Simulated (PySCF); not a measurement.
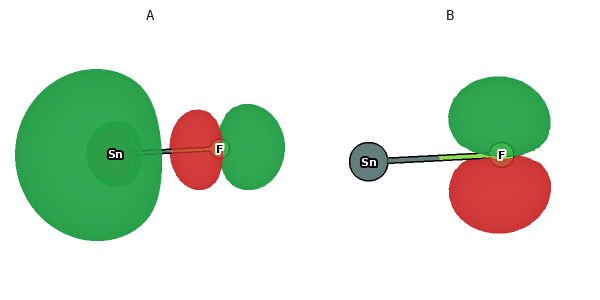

The picture shows: SnF (charge −1, triplet). Two frontier β-spin orbitals, each drawn at the value that holds 80 % of its norm (green and red are the two phases), in no order; of a degenerate pair one member is drawn.

Core potentials replace the inner electrons of Sn.

Method: PBE0/def2-SVPD, non-relativistic Hamiltonian with scalar-relativistic core potentials where named, at a bond length of 2.100 Å in PySCF 2.14.0.

Label each orbital by symmetry, say whether it is occupied, and order them by energy.

Orbital B: π, occupied in this spin, −4.25 eV; mainly on F (100 %).
Orbital A: σ, occupied in this spin, −3.02 eV; shared between the atoms (Sn 70 %, F 30 %).
